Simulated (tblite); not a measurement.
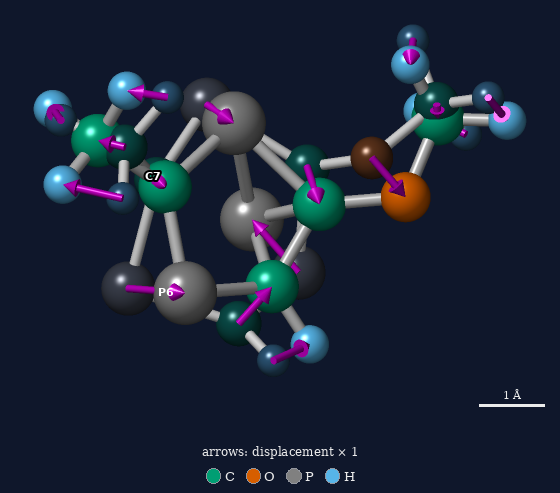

This is a relaxation of C5H7OP3. The starting structure is drawn faded, the final one solid; purple arrows show the displacements, at their true length. The two geometries are superimposed by the best rigid fit.

The picture is a ball-and-stick view, seen at a tilt.

All numbers below come from GFN2-xTB geometry optimisation, gas phase (tblite 0.8.0). 

Question: Atoms of which element are displaced furthest, and by how much?

Answer: Phosphorus: up to 1.40 Å, against 0.99 Å for hydrogen.

Question: What happened in the run?

Answer: A P atom moves most after the best rigid fit: 1.40 Å. By element the largest moves are P 1.40 Å, H 0.99 Å, C 0.87 Å, O 0.84 Å. Some distances before and after: C–C 2.709 → 1.479 Å, P–P 3.170 → 2.205 Å, C–P 3.461 → 2.616 Å, C–P 3.470 → 2.819 Å. New bonds form: C–C (2.71 → 1.48 Å). Bond angles that change, for instance: C–P–C 93.6° → 46.0°, P–C–P 116.7° → 72.7°, O–C–P 119.4° → 131.4°. Among other motions, torsion angles change about C–P by about 60°, C–P by about 40°, C–C by about 30°. After 117 geometry steps the energy has fallen by 5.581 eV. Cost: 1.9 s on 1 thread of Arm Neoverse N1, with other jobs on the host.
